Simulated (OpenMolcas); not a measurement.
## Excited-state calculation, with input and output: O₂ (part 1 of 3)

The run: excited-state calculation of O₂, multiplicity 3. Method and program: CASSCF/ANO-L-VDZP (OpenMolcas 26.06).

The geometry comes from this level: PBE0-D4/def2-TZVP.

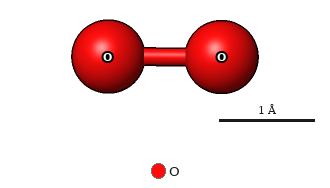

Figure 1. The structure as given in the input (ball-and-stick view, seen on its broad side). Bond lengths as drawn: O–O 1.19 Å.

**Input**
```
&GATEWAY
  XBAS
  O.ANO-L-MB
  End of Basis
  ZMAT
  O1
  O2 1 1.192806
  End of ZMAT

&SEWARD

&RASSCF
  FileOrb = $CurrDir/step1.RasOrb
  Spin = 3
  Nactel = 8 0 0
  Inactive = 4
  Ras2 = 6
  CIRoot = 3 3 1
  OrbListing = Nothing
>>> COPY $Project.RunFile RUNFIL1
>>> COPY $Project.RasOrb INPORB

&GATEWAY
  XBAS
  O.ANO-L-VDZP
  End of Basis
  ZMAT
  O1
  O2 1 1.192806
  End of ZMAT

&SEWARD
>>> COPY $Project.RunFile RUNFIL2

&EXPBAS

&RASSCF
  FileOrb = $Project.ExpOrb
  Spin = 3
  Nactel = 8 0 0
  Inactive = 4
  Ras2 = 6
  CIRoot = 3 3 1
  OrbListing = Nothing
  OrbAppear = Compact
```

Hardware: 1 thread of Intel Xeon @ 2.50GHz (Skylake/Cascade Lake), 160 GiB of memory available, shared host.

Launch command:
```bash
export MOLCAS_MEM=1860
pymolcas step2.input > step2.log
```

**Log**
```
--- Start Module: gateway ---

                                              &GATEWAY

                       available to each process: 1.9 GB of memory, 1 thread

++    Symmetry information:
      ---------------------

                    Character Table for C1

                             E
                    a        1  x, y, xy, Rz, z, xz, Ry, yz, Rx, I
--

++    Basis set information:
      ----------------------

      Basis set label: O.ANO-L...2S1P.

      Electronic valence basis set:
      ------------------
      Associated Effective Charge   8.000000 au
      Associated Actual Charge      8.000000 au
      Nuclear Model: Point charge

      Shell  nPrim  nBasis  Cartesian Spherical Contaminant
         s      14       2        X
         p       9       1        X
--

++    Molecular structure info:
      -------------------------

                    ************************************************
                    **** Cartesian Coordinates / bohr, angstrom ****
                    ************************************************

     Center  Label                x              y              z                     x              y              z
        1      O1               0.000000       0.000000       0.000000              0.000000       0.000000       0.000000
        2      O2               0.000000       0.000000       2.254077              0.000000       0.000000       1.192806
--

            Nuclear Potential Energy             28.39300060 au

--- Stop Module: gateway /rc=_RC_ALL_IS_WELL_ ---

--- Start Module: seward ---

                                              &SEWARD

                       available to each process: 1.9 GB of memory, 1 thread

               SEWARD will generate:
                  Multipole Moment integrals up to order  2
                  Kinetic Energy integrals
                  Nuclear Attraction integrals (point charge)
                  One-Electron Hamiltonian integrals
                  Velocity integrals
                  Orbital angular momentum around (  0.0000   0.0000   1.1270 )
                  Velocity quadrupole around (  0.0000   0.0000   1.1270 )
                  Two-Electron Repulsion integrals

                   Integrals are discarded if absolute value <: 1.00E-14
                   Integral cutoff threshold is set to       <: 1.00E-16

            Nuclear Potential Energy             28.39300060 au

      Basis set specifications :
      Symmetry species         a
      Basis functions           10

--- Stop Module: seward /rc=_RC_ALL_IS_WELL_ ---
--- Module seward spent 1 second ---

--- Start Module: rasscf ---

                                              &RASSCF

                       available to each process: 1.9 GB of memory, 1 thread

      Header of the ONEINT file:
      --------------------------

      OrdInt status: non-squared

      Cartesian coordinates in angstrom:
      -----------------------------------------------------
      No.  Label        X            Y            Z
      -----------------------------------------------------
       1   O1         0.00000000   0.00000000   0.00000000
       2   O2         0.00000000   0.00000000   1.19280600
      -----------------------------------------------------
      Nuclear repulsion energy =   28.39300060

++    Wave function specifications:
      -----------------------------

      Number of closed shell electrons           8
      Number of electrons in active shells       8
      Max number of holes in RAS1 space          0
      Max nr of electrons in RAS3 space          0
      Number of inactive orbitals                4
      Number of active orbitals                  6
      Number of secondary orbitals               0
      Spin quantum number                      1.0
      State symmetry                             1
--

++    Orbital specifications:
      -----------------------

      Symmetry species                           1
                                                 a
      Frozen orbitals                            0
      Inactive orbitals                          4
      Active orbitals                            6
      RAS1 orbitals                              0
      RAS2 orbitals                              6
      RAS3 orbitals                              0
      Secondary orbitals                         0
      Deleted orbitals                           0
      Number of basis functions                 10
--

++    CI expansion specifications:
      ----------------------------

      Number of CSFs                           105
      Number of determinants                   120
      Number of root(s) required                 3
      Root chosen for geometry opt.              3
      CI roots used                              1     2     3
      weights                                0.333 0.333 0.333
      highest root included in the CI            3
      max. size of the explicit Hamiltonian    105
--

++    Optimization specifications:
      ----------------------------

      RASSCF algorithm: Conventional
      Maximum number of macro iterations       200
      Maximum number of SX iterations          100
      Threshold for RASSCF energy            1.000E-08
      Threshold for max MO rotation          1.000E-01
      Threshold for max BLB element          1.000E-04
      Level shift parameter                  5.000E-01
      Make Quasi-Newton update
--

      The MO-coefficients are taken from the file:
      step1.RasOrb
      Title: RASSCF canonical orbitals for CASPT2

      Total molecular charge    0.00

      ************************************************************************************************************************
      *                                            Wave function control section                                             *
      ************************************************************************************************************************

                                         RASSCF iterations: Energy and convergence statistics
                                         ----------------------------------------------------

          iter iter root      energy       change     param      element    value   shift minimum  type update hh:mm:ss
 Nr of preliminary CI iterations:   1
        1   1    3    0  -149.41088754    0.00E+00  -3.37E-01*   4  10 1  4.13E-02*  0.00   0.00    SX    NO    0:00:00
        2   1    3    0  -149.42203427   -1.11E-02* -8.35E-02    3   7 1 -7.32E-03*  0.00   0.00    SX    NO    0:00:00
        3   1    3    0  -149.42284970   -8.15E-04*  2.83E-02    4  10 1 -4.27E-03*  0.00   0.00    SX    NO    0:00:00
        4   1    3    0  -149.42295413   -1.04E-04* -1.10E-02    4  10 1 -2.74E-03*  0.00   0.00    SX    NO    0:00:00
        5   1    3    0  -149.42297213   -1.80E-05*  8.07E-03    4  10 1 -1.31E-03*  0.00   1.75    LS   YES    0:00:00
        6   1    3    0  -149.42297613   -4.00E-06* -9.38E-05    4  10 1 -2.68E-04*  0.00   1.02    QN   YES    0:00:00
        7   1    3    0  -149.42297616   -3.05E-08* -3.77E-05    4  10 1 -3.74E-05   0.00   1.17    QN   YES    0:00:00
        8   1    2    0  -149.42297616   -6.66E-10  -2.23E-07    1   7 1 -1.29E-08   0.00   1.00    QN   YES    0:00:00
      Convergence after  8 iterations
        9   1    2    0  -149.42297616    2.84E-14  -2.23E-07    2  10 1  1.89E-09   0.00   1.00    QN   YES    0:00:00

      ************************************************************************************************************************
                                                      Wave function printout:
                       occupation of active orbitals, and spin coupling of open shells (u,d: Spin up or down)
      ************************************************************************************************************************

      Note: transformation to natural orbitals
      has been made, which may change the order of the CSFs.

      printout of CI-coefficients larger than  0.05 for root  1
      energy=    -149.579788
      conf/sym  111111     Coeff  Weight
             1  222uu0  -0.97211 0.94499
            33  220uu2   0.07589 0.00576
            35  2udu2u  -0.06818 0.00465
            37  u2d2uu   0.06818 0.00465
            53  2uuu2d   0.07934 0.00630
            61  u2u2ud  -0.07934 0.00630
            67  uu2220   0.15700 0.02465

      printout of CI-coefficients larger than  0.05 for root  2
      energy=    -149.344570
      conf/sym  111111     Coeff  Weight
            13  2u22u0  -0.69324 0.48059
            14  2u2u20   0.10896 0.01187
            22  u222u0   0.10896 0.01187
            23  u22u20   0.69324 0.48059
            77  2u02u2  -0.07145 0.00510
            81  u20u22   0.07145 0.00510

      printout of CI-coefficients larger than  0.05 for root  3
      energy=    -149.344570
      conf/sym  111111     Coeff  Weight
            13  2u22u0   0.10896 0.01187
            14  2u2u20   0.69324 0.48059
            22  u222u0   0.69324 0.48059
            23  u22u20  -0.10896 0.01187
            78  2u0u22   0.07145 0.00510
            80  u202u2   0.07145 0.00510

      Natural orbitals and occupation numbers for root  1
      sym 1:   1.962134   1.962134   1.963340   1.037218   1.037218   0.037956

      Natural orbitals and occupation numbers for root  2
      sym 1:   1.501022   1.501022   1.975659   1.497777   1.497777   0.026743

      Natural orbitals and occupation numbers for root  3
      sym 1:   1.501022   1.501022   1.975659   1.497777   1.497777   0.026743

      ************************************************************************************************************************
      *                                                    Final results                                                     *
      ************************************************************************************************************************

++    Final optimization conditions:
      ------------------------------

      Average CI energy                            -149.42297616
      RASSCF energy for state  3                   -149.34457024
      Super-CI energy                                -0.00000000
      RASSCF energy change                            0.00000000
      Max change in MO coefficients               1.473E-07
      Max non-diagonal density matrix element    -2.230E-07
      Maximum BLB matrix element                  1.893E-09
      (orbital pair   2,  10 in symmetry   1)
      Norm of electronic gradient            4.379E-03
--

      Final state energy(ies):
      ------------------------

::    RASSCF root number  1 Total energy:   -149.57978800
::    RASSCF root number  2 Total energy:   -149.34457024
::    RASSCF root number  3 Total energy:   -149.34457024
      Von Neumann Entropy (Root   1) =  1.17139

      Mulliken population analysis for root number:  1
      -----------------------------------------------

++    Molecular charges:
      ------------------

      Mulliken charges per centre
      ---------------------------

                O1      O2
      Total    8.0000  8.0000

      N-E     -0.0000 -0.0000

      Total electronic charge=   16.000000

      Total            charge=   -0.000000
--

      Expectation values of various properties for root number:  1
      -----------------------------------------------------------

++    Molecular properties:
      ---------------------

      Charge (e):
                      =   -0.0000
      Dipole Moment (debye):
      Origin of the operator (angstrom)=    0.0000    0.0000    0.5964
                   X=  2.0444E-15               Y= -1.9497E-16               Z=  2.2011E-14           Total=  2.2106E-14
      Quadrupole Moment (debye*angstrom):
      Origin of the operator (angstrom)=    0.0000    0.0000    0.5964
                  XX= -1.0947E+01              XY=  1.9335E-16              XZ=  1.2354E-16              YY= -1.0947E+01
                  YZ=  1.3270E-16              ZZ= -1.1878E+01
      In traceless form (debye*angstrom)
                  XX=  4.6534E-01              XY=  2.9003E-16              XZ=  1.8531E-16              YY=  4.6534E-01
                  YZ=  1.9904E-16              ZZ= -9.3067E-01
--

      Mulliken spin population analysis for root number:  1
      ---------------------------------------------------

++    Molecular charges:
      ------------------

      Mulliken spin population per centre
      ---------------------------

                O1      O2
      Total    1.0000  1.0000

      Total electronic spin=    2.000000
--

      LoProp population analysis for root number:  1
      -----------------------------------------------

++    LoProp analysis:
      ----------------

++    Static properties:
      ------------------

      LoProp Charges per center

                   O1       O2
      Nuclear      8.0000   8.0000
      Electronic  -8.0000  -8.0000

      Total       -0.0000  -0.0000
--

      Natural Bond Order analysis for root number:  1

++    Natural Bond Order analysis
      ---------------------------
      Based on LoProp computed density
      -------------------------------------------------------------------------------------
      Atom A       Atom B       Bond Order
        O1           O2             0.734
      -------------------------------------------------------------------------------------
      NBO located      1.467 electrons involved in    1 bonds.
      NBO located      0.999 non-bonded electrons on atom O1
      NBO located      0.999 non-bonded electrons on atom O2
      The remaining    4.626 electrons are to be considered as diffuse
--

--

      Von Neumann Entropy (Root   2) =  1.34703

      Mulliken population analysis for root number:  2
      -----------------------------------------------

++    Molecular charges:
      ------------------

      Mulliken charges per centre
      ---------------------------

                O1      O2
      Total    8.0000  8.0000

      N-E      0.0000 -0.0000

      Total electronic charge=   16.000000

      Total            charge=   -0.000000
--

      Expectation values of various properties for root number:  2
      -----------------------------------------------------------

++    Molecular properties:
      ---------------------

      Charge (e):
                      =   -0.0000
      Dipole Moment (debye):
      Origin of the operator (angstrom)=    0.0000    0.0000    0.5964
                   X= -7.4043E-15               Y= -3.1713E-15               Z= -5.7567E-14           Total=  5.8128E-14
      Quadrupole Moment (debye*angstrom):
      Origin of the operator (angstrom)=    0.0000    0.0000    0.5964
                  XX= -1.0513E+01              XY= -1.2764E-12              XZ=  1.9289E-14              YY= -1.0513E+01
                  YZ= -1.9517E-14              ZZ= -1.2297E+01
      In traceless form (debye*angstrom)
                  XX=  8.9168E-01              XY= -1.9146E-12              XZ=  2.8934E-14              YY=  8.9168E-01
                  YZ= -2.9276E-14              ZZ= -1.7834E+00
--

      Mulliken spin population analysis for root number:  2
      ---------------------------------------------------

++    Molecular charges:
      ------------------

      Mulliken spin population per centre
      ---------------------------

                O1      O2
      Total    1.0000  1.0000

      Total electronic spin=    2.000000
--

      LoProp population analysis for root number:  2
      -----------------------------------------------

++    LoProp analysis:
      ----------------

++    Static properties:
      ------------------

      LoProp Charges per center

                   O1       O2
      Nuclear      8.0000   8.0000
      Electronic  -8.0000  -8.0000

      Total        0.0000  -0.0000
--

      Natural Bond Order analysis for root number:  2

++    Natural Bond Order analysis
      ---------------------------
      Based on LoProp computed density
      -------------------------------------------------------------------------------------
      Atom A       Atom B       Bond Order
        O1           O2             0.740
      -------------------------------------------------------------------------------------
      NBO located      1.480 electrons involved in    1 bonds.
      NBO located      0.999 non-bonded electrons on atom O1
      NBO located      0.999 non-bonded electrons on atom O2
      The remaining    4.381 electrons are to be considered as diffuse
--

--

      Von Neumann Entropy (Root   3) =  1.34703

      Mulliken population analysis for root number:  3
      -----------------------------------------------

++    Molecular charges:
      ------------------

      Mulliken charges per centre
      ---------------------------

                O1      O2
      Total    8.0000  8.0000

      N-E     -0.0000 -0.0000

      Total electronic charge=   16.000000

      Total            charge=   -0.000000
--
```

Time and hardware: the OpenMolcas run behind this (2 atoms in its input) took 7.2 s on one thread of Intel Xeon Platinum 8259CL (Skylake/Cascade Lake). The machine was shared, so the time is rough.
